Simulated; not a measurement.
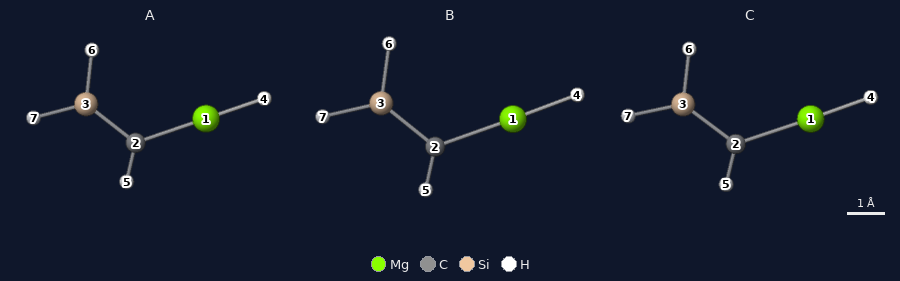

3 geometries from one relaxation of CH4MgSi, in shuffled order. The picture is a ball-and-stick view, seen face on.

Theory: RKS PBE-D4/def2-SVP. (force threshold 0.03 eV/Å; at most 250 steps)

Question: Order the frames from highest to lowest energy.

Answer: B, C, A. They are steps 0, 1, 3, at +28.8 kcal/mol, +6.05 kcal/mol relative to the last. Over 3 geometry steps the energy falls by 28.8 kcal/mol. The largest force component goes from 2.3 to 0.03 eV/Å. The atom that moves furthest after the best rigid fit is H4 (0.37 Å). By element the largest moves are H 0.37 Å, Mg 0.19 Å, Si 0.14 Å, C 0.11 Å. Near-neighbour distances that change, for instance: Mg1–C2 2.290 → 2.066 Å, Mg1–H4 1.907 → 1.709 Å, C2–Si3 1.904 → 1.727 Å, Si3–H6 1.664 → 1.503 Å.

Time and hardware: the run behind this (7 atoms in its input) took 2.6 s (wall time) on 2 threads of Intel Xeon 6975P-C. The host was shared, and the program was a development build.
